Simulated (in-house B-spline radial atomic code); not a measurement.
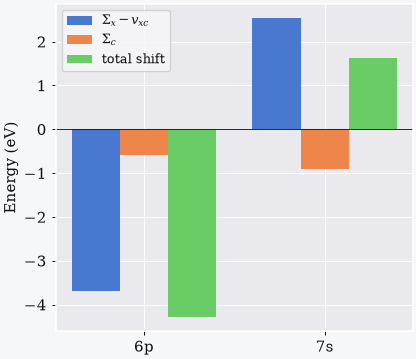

Parts of the G₀W₀ correction to each level for Fr⁺ ([Xe] 4f¹⁴ 5d¹⁰ 6s² 6p⁶). All-electron spherical atom, scalar X2C, PBE with 10 % exact exchange start, no spin-orbit coupling, Breit or QED terms; computed with a B-spline radial code. The quasi-particle equation is solved at full frequency; levels of low quasi-particle weight Z are left out.

Question: Give the quasi-particle levels and their parts.

Answer: G₀W₀ moves the highest occupied level, 6p, from −18.01 to −22.28 eV (renormalisation factor Z = 0.91). The empty level 7s goes from −5.64 to −4.03 eV.

```csv
Level,Mean field (eV),Σx − vxc (eV),Σc (eV),Z,G₀W₀ (eV)
6p,−18.01,−3.69,−0.58,0.91,−22.28
7s,−5.64,2.53,−0.91,0.97,−4.03
```

Caveat: relativistic terms absent here (spin-orbit coupling, Breit, QED) can be large for so heavy or highly charged an atom or ion.

Cost: the run behind this needed 11 s on one thread (processor not recorded).
